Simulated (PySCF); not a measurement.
# Excited-state calculation of C6H6N2S

- system: C6H6N2S, SMILES CC(=S)c1ccncn1
- method: TDDFT B97-D/def2-SVP, vertical, gas phase, core orbitals frozen in the response (PySCF 2.14.0)

The geometry comes from this level: GFN2-xTB. It belongs to a series of runs on one base structure; here: B97-D/def2-SVP; 12 states; guess vsap.

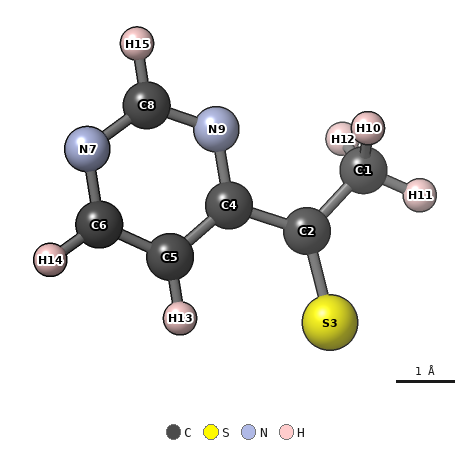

Figure 1. The input geometry (ball-and-stick view, seen at a tilt; atoms are numbered from 1 in the order of the input).

Key numbers

| quantity | value |
| --- | --- |
| outcome | converged |
| total energy | −739.301379 hartree |
| HOMO | −5.26 eV |
| LUMO | −3.72 eV |
| dipole moment | 0.30 D |
| mean polarisability | 91.12 a.u. |
| lowest singlet excitation | 1.72 eV |
| hardware | 1 CPU thread, shared host |
| wall time | 2.2 min |
| peak memory | 0.65 GiB |

Settings chosen away from the usual ones: B97-D/def2-SVP; 12 states; guess vsap.

The input
```
{"job": {"kind": "uv", "xc": "B97-D", "basis": "def2-SVP", "nstates": 12, "ntriplets": 5, "tda": false, "scf": {"guess": "vsap"}}, "charge": 0, "multiplicity": 1}
C     -2.319944     0.774936    -0.091280
C     -1.449987    -0.409812    -0.293228
S     -2.052998    -1.855609    -0.752384
C     -0.016757    -0.227145    -0.062928
C      0.908469    -1.265488    -0.198610
C      2.236003    -0.948091     0.042281
N      2.618610     0.271350     0.386919
C      1.665919     1.181821     0.494515
N      0.379530     1.000472     0.289802
H     -1.971493     1.596908    -0.716315
H     -3.354979     0.538888    -0.322687
H     -2.238575     1.114453     0.941535
H      0.593501    -2.257184    -0.478994
H      3.022704    -1.686736    -0.040622
H      1.975584     2.179227     0.780083
```

The first line tells a small driver script what to run in PySCF; the rest is the geometry in Å.

Launch command:
```bash
OMP_NUM_THREADS=1 python <driver script> task.json out
```

The program's output
```
final grid: 133216 points
cycle   1  E = -656.0451916733  dE =  7.977e+01  |g| = 1.359e+01  |ddm| = 5.987e+01
cycle   2  E = -433.5257965888  dE =  2.225e+02  |g| = 1.685e+01  |ddm| = 7.424e+01
cycle   3  E = -641.1819121865  dE = -2.077e+02  |g| = 1.448e+01  |ddm| = 8.448e+01
cycle   4  E = -670.0982097330  dE = -2.892e+01  |g| = 1.010e+01  |ddm| = 1.082e+02
cycle   5  E = -695.8233590447  dE = -2.573e+01  |g| = 9.475e+00  |ddm| = 8.460e+01
cycle   6  E = -734.0225384454  dE = -3.820e+01  |g| = 3.296e+00  |ddm| = 2.992e+01
cycle   7  E = -736.8383605051  dE = -2.816e+00  |g| = 2.718e+00  |ddm| = 6.228e+00
cycle   8  E = -738.9790876392  dE = -2.141e+00  |g| = 1.038e+00  |ddm| = 4.301e+00
cycle   9  E = -738.9986290158  dE = -1.954e-02  |g| = 9.989e-01  |ddm| = 2.343e+00
cycle  10  E = -739.2812169305  dE = -2.826e-01  |g| = 2.325e-01  |ddm| = 1.510e+00
cycle  11  E = -739.2937701806  dE = -1.255e-02  |g| = 1.702e-01  |ddm| = 4.968e-01
cycle  12  E = -739.3006395854  dE = -6.869e-03  |g| = 5.400e-02  |ddm| = 2.304e-01
cycle  13  E = -739.3013246672  dE = -6.851e-04  |g| = 1.423e-02  |ddm| = 6.911e-02
cycle  14  E = -739.3013739175  dE = -4.925e-05  |g| = 4.627e-03  |ddm| = 2.009e-02
cycle  15  E = -739.3013788272  dE = -4.910e-06  |g| = 1.357e-03  |ddm| = 6.143e-03
cycle  16  E = -739.3013791500  dE = -3.228e-07  |g| = 7.735e-04  |ddm| = 2.280e-03
cycle  17  E = -739.3013792862  dE = -1.362e-07  |g| = 2.887e-04  |ddm| = 1.203e-03
cycle  18  E = -739.3013792982  dE = -1.199e-08  |g| = 2.286e-04  |ddm| = 6.200e-04
cycle  19  E = -739.3013793101  dE = -1.186e-08  |g| = 1.060e-04  |ddm| = 3.516e-04
cycle  20  E = -739.3013793139  dE = -3.843e-09  |g| = 1.525e-05  |ddm| = 1.752e-04
cycle  21  E = -739.3013793140  dE = -5.389e-11  |g| = 8.292e-06  |ddm| = 2.064e-05
converged SCF energy = -739.3013793140

Static polarisability (au): isotropic 91.118, principal 44.795 98.176 130.384

Singlet excitations
state   eV       nm        f      main configurations
  1   1.7218    720.1   0.00001   H->L 1.00
  2   2.3905    518.7   0.00058   H-1->L 1.00
  3   3.2916    376.7   0.00002   H->L+1 0.99
  4   3.5273    351.5   0.00003   H-3->L 0.98
  5   4.0844    303.6   0.12236   H-2->L 0.69, H-4->L 0.27
  6   4.1247    300.6   0.00050   H-1->L+1 0.98
  7   4.2297    293.1   0.00026   H->L+2 0.99
  8   4.6906    264.3   0.14646   H-4->L 0.55, H-2->L 0.26, H-2->L+1 0.11
  9   5.0652    244.8   0.00105   H-1->L+2 0.98
 10   5.1232    242.0   0.02084   H-5->L 0.47, H-2->L+1 0.31, H-2->L+2 0.12
 11   5.3470    231.9   0.00715   H-3->L+1 0.92
 12   5.3612    231.3   0.07883   H-2->L+1 0.42, H-5->L 0.33

Triplet excitations (Tamm-Dancoff, eV): 1.3142 2.1774 2.5840 3.2624 3.3210
```

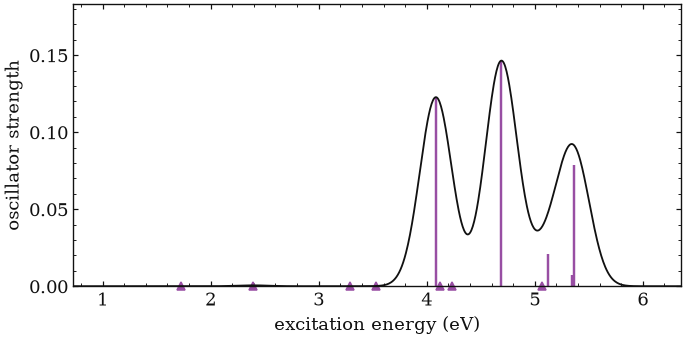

Figure 2. Computed excitations as sticks (degenerate states added up, dark ones marked on the axis), with a Gaussian envelope of 0.35 eV full width at half maximum, scaled to the tallest. Of the 12 states the lowest lies at 1.72 eV (f = 0.000); the strongest line is at 4.69 eV, or 264 nm (f = 0.146).

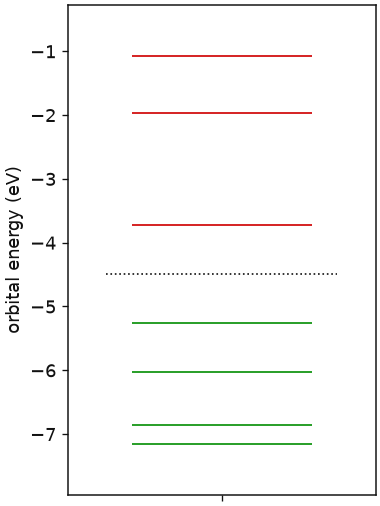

Figure 3. Orbital energies near the frontier; the dotted line parts filled from empty levels, and levels within 0.02 eV of each other stand side by side. Highest filled −5.26 eV, lowest empty −3.72 eV, 1.54 eV apart.

Hardware: one thread of Intel Xeon at 2.5 GHz. The machine was shared with other jobs.
